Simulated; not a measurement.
# CH8GeO: the cost of one run

Program: an electronic-structure code, Gaussian basis. Level of theory: PBE0-D4, def2-SVP first, then def2-TZVP. These are calculated values, not measurements.

152 further runs of the same task are left out: 152 set aside as unsound or not needed.

### 1 Starting geometry

The guess: 11 atoms, charge 0, spin multiplicity 1.

Atoms are counted from 1 here; the program's logs count them from 0.

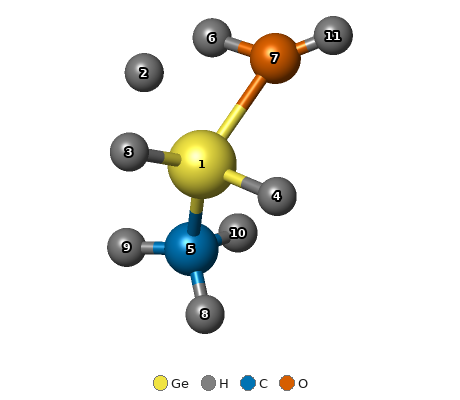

Start geometry, drawn with germanium yellow, hydrogen grey, carbon blue, oxygen orange; atoms are numbered from 1 in the order of the file.

Geometry (Å):

```
Ge   -0.45300   -0.28460   -0.49340
H     1.42690    0.16700   -0.99400
H    -0.48530   -1.16590   -1.72450
H    -1.92800    0.09510   -0.32110
C     0.15040   -0.98540    1.25470
H     1.02240    1.27160   -0.98180
O    -0.04580    1.68560   -0.77480
H    -0.64530   -1.54430    1.73720
H     1.01540   -1.62930    1.13970
H     0.42670   -0.15770    1.90130
H    -0.48440    2.54790   -0.74320
```

Distances that are to change: Ge1–O7 2.03 Å, H2–H6 1.18 Å, Ge1–H2 2.00 Å, H6–O7 1.16 Å.

### 2 Relaxing the guess with the reacting distances held

File hold/in.yaml:

```yaml
crystal:
  periodic: [false, false, false]
  atoms:
    - {symbol: Ge, position_ang: [-0.453000, -0.284600, -0.493400]}
    - {symbol: H, position_ang: [1.426900, 0.167000, -0.994000]}
    - {symbol: H, position_ang: [-0.485300, -1.165900, -1.724500]}
    - {symbol: H, position_ang: [-1.928000, 0.095100, -0.321100]}
    - {symbol: C, position_ang: [0.150400, -0.985400, 1.254700]}
    - {symbol: H, position_ang: [1.022400, 1.271600, -0.981800]}
    - {symbol: O, position_ang: [-0.045800, 1.685600, -0.774800]}
    - {symbol: H, position_ang: [-0.645300, -1.544300, 1.737200]}
    - {symbol: H, position_ang: [1.015400, -1.629300, 1.139700]}
    - {symbol: H, position_ang: [0.426700, -0.157700, 1.901300]}
    - {symbol: H, position_ang: [-0.484400, 2.547900, -0.743200]}
basis:
  gaussian: {orbitals: def2-SVP}
hamiltonian: {xc: pbe0, dispersion: d4}
relax: {f_tol: 0.04, max_steps: 150, escape_saddle: false, constraints: [{distance: [0, 6]}, {distance: [1, 5]}, {distance: [0, 1]}, {distance: [5, 6]}]}
```

On the command line:

```console
> dft run in.yaml --threads 4 --pin off --events-out ev --progress --plain --max-ram 9574MiB
```

**Question.** How long does this run take on 4 threads of Arm Neoverse V2, shared host?

About 17 s.
